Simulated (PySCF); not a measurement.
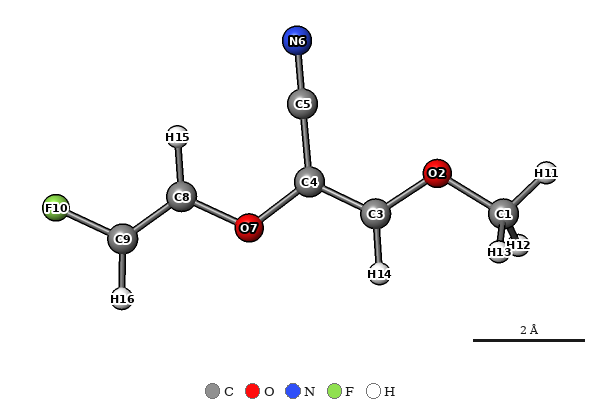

**Figure 1.** The structure as given in the input (ball-and-stick view, seen at a tilt; atoms are numbered from 1 in the order of the input). Bond lengths as drawn: C–C 1.33 to 1.41 Å, C–F 1.34 Å, C–H 1.08 to 1.09 Å, C–N 1.15 Å and C–O 1.34 to 1.41 Å.

C₆H₆FNO₂: NMR shielding calculation

C₆H₆FNO₂, computed with common gauge origin M06-2X/pcseg-1 NMR shielding, non-relativistic, gas phase (PySCF 2.14.0).

Some settings of this run were made unusual or wrong on purpose. The geometry comes from this level: GFN2-xTB. Figures and captions count atoms from 1; the log counts them from 0 in places.

## Input file
```
{"job": {"kind": "nmr", "xc": "M06-2X", "basis": "pcseg-1", "pop": false, "gauge": [0, 0, 0], "scf": {"conv": 1e-15, "max_cycle": 91}}, "charge": 0, "multiplicity": 1}
C      3.391326    -0.033115    -0.335918
O      2.228499     0.008632     0.463532
C      1.056541    -0.056748    -0.191354
C     -0.127390     0.036346     0.450274
C     -0.180421     0.218213     1.850500
N     -0.219783     0.367503     2.987507
O     -1.278815    -0.046044    -0.305198
C     -2.477680    -0.012577     0.332179
C     -3.606595    -0.057256    -0.361757
F     -4.790170    -0.027439     0.272443
H      4.230922    -0.024272     0.355987
H      3.449843     0.841193    -0.990994
H      3.426024    -0.942873    -0.942674
H      1.067878    -0.192059    -1.266924
H     -2.482059     0.050273     1.413192
H     -3.695720    -0.120833    -1.433631
```

The first line tells a small driver script what to run in PySCF; the rest is the geometry in Å.

Hardware: 1 CPU thread, shared host.

Launched with:
```bash
OMP_NUM_THREADS=1 python <driver script> task.json out
```

## Log
```
final grid: 144496 points
cycle   1  E = -536.7425581662  dE =  2.092e+00  |g| = 7.475e-01  |ddm| = 4.306e+00
cycle   2  E = -536.6392386475  dE =  1.033e-01  |g| = 1.065e+00  |ddm| = 1.514e+00
cycle   3  E = -536.8628781844  dE = -2.236e-01  |g| = 1.665e-01  |ddm| = 9.769e-01
cycle   4  E = -536.8673644638  dE = -4.486e-03  |g| = 8.819e-02  |ddm| = 1.807e-01
cycle   5  E = -536.8688898867  dE = -1.525e-03  |g| = 1.208e-02  |ddm| = 7.624e-02
cycle   6  E = -536.8689193627  dE = -2.948e-05  |g| = 4.456e-03  |ddm| = 1.598e-02
cycle   7  E = -536.8689234711  dE = -4.108e-06  |g| = 1.398e-03  |ddm| = 5.342e-03
cycle   8  E = -536.8689238613  dE = -3.902e-07  |g| = 3.424e-04  |ddm| = 1.575e-03
cycle   9  E = -536.8689238912  dE = -2.997e-08  |g| = 1.184e-04  |ddm| = 5.210e-04
cycle  10  E = -536.8689238939  dE = -2.658e-09  |g| = 5.717e-05  |ddm| = 1.865e-04
cycle  11  E = -536.8689238947  dE = -8.122e-10  |g| = 1.865e-05  |ddm| = 7.211e-05
cycle  12  E = -536.8689238948  dE = -8.220e-11  |g| = 4.424e-06  |ddm| = 2.350e-05
cycle  13  E = -536.8689238948  dE = -6.708e-12  |g| = 3.222e-06  |ddm| = 9.008e-06
cycle  14  E = -536.8689238948  dE = -1.819e-12  |g| = 9.947e-07  |ddm| = 4.617e-06
cycle  15  E = -536.8689238948  dE =  2.728e-12  |g| = 3.160e-07  |ddm| = 1.242e-06
cycle  16  E = -536.8689238948  dE = -1.819e-12  |g| = 1.594e-07  |ddm| = 4.595e-07
cycle  17  E = -536.8689238948  dE =  5.684e-13  |g| = 5.300e-08  |ddm| = 2.038e-07
cycle  18  E = -536.8689238948  dE = -2.842e-12  |g| = 1.923e-08  |ddm| = 5.893e-08
cycle  19  E = -536.8689238948  dE =  1.705e-12  |g| = 1.006e-08  |ddm| = 1.976e-08
cycle  20  E = -536.8689238948  dE =  2.160e-12  |g| = 6.560e-09  |ddm| = 5.089e-09
cycle  21  E = -536.8689238948  dE = -7.958e-13  |g| = 4.903e-09  |ddm| = 4.238e-09
cycle  22  E = -536.8689238948  dE =  1.364e-12  |g| = 5.391e-09  |ddm| = 3.225e-09
cycle  23  E = -536.8689238948  dE = -9.095e-13  |g| = 8.695e-09  |ddm| = 7.994e-09
cycle  24  E = -536.8689238948  dE = -5.684e-13  |g| = 5.502e-09  |ddm| = 3.254e-09
cycle  25  E = -536.8689238948  dE = -6.821e-13  |g| = 5.502e-09  |ddm| = 4.060e-09
cycle  26  E = -536.8689238948  dE =  5.684e-13  |g| = 5.688e-09  |ddm| = 6.920e-09
cycle  27  E = -536.8689238948  dE =  1.137e-12  |g| = 3.040e-09  |ddm| = 3.549e-09
cycle  28  E = -536.8689238948  dE =  5.684e-13  |g| = 2.309e-09  |ddm| = 1.420e-09
cycle  29  E = -536.8689238948  dE = -1.933e-12  |g| = 2.268e-09  |ddm| = 9.038e-10
cycle  30  E = -536.8689238948  dE =  0.000e+00  |g| = 2.178e-09  |ddm| = 5.683e-10
converged SCF energy = -536.8689238948

GIAO shielding tensors (ppm)
atom      isotropic    diamagn.    paramagn.     s11        s22        s33       span
  0 C      112.059     272.909    -160.850     56.919     72.868    206.390    149.471
  1 O      274.314     532.014    -257.700    188.459    264.154    370.327    181.868
  2 C       88.410     504.442    -416.032    -21.862     83.382    203.710    225.572
  3 C      138.242     543.969    -405.727     43.518    140.847    230.360    186.843
  4 C      128.539     495.975    -367.437     -3.859     26.063    363.412    367.272
  5 N     -176.688     300.039    -476.727   -390.672   -320.287    180.895    571.568
  6 O      312.074     621.372    -309.298    205.833    337.057    393.331    187.499
  7 C       73.732     459.845    -386.113    -16.324     60.607    176.915    193.239
  8 C       92.292     417.035    -324.743    -36.837    127.403    186.309    223.146
  9 F      353.558     368.401     -14.843    273.535    372.652    414.487    140.952
 10 H      -17.206    -120.640     103.434    -58.639    -42.349     49.371    108.010
 11 H       23.505      13.323      10.182    -18.622     14.113     75.024     93.647
 12 H       24.225      14.823       9.401    -18.652     16.438     74.889     93.541
 13 H       65.659     144.288     -78.628     31.887     81.542     83.549     51.661
 14 H       59.167     110.769     -51.602    -19.258     73.464    123.295    142.553
 15 H       29.790      38.454      -8.663    -55.118     36.256    108.233    163.351
```

## Outcome

- outcome: converged
- total energy: −536.868924 hartree
- HOMO: −7.50 eV
- LUMO: −0.35 eV
- dipole moment: 5.82 D
- isotropic shielding, C: 73.7 to 138.2 ppm
- isotropic shielding, O: 274.3 to 312.1 ppm
- isotropic shielding, N: −176.7 ppm
- isotropic shielding, F: 353.6 ppm
- isotropic shielding, H: −17.2 to 65.7 ppm
- wall time: 38 s
- peak memory: 0.77 GiB

## Diagnosis

Some settings of this run were drawn to be unusual or wrong; see gauge = [0, 0, 0]. It converged; results that depend on the unusual settings are not reference values.

Hardware used: one thread of AMD EPYC 7B13. The machine was shared with other jobs.
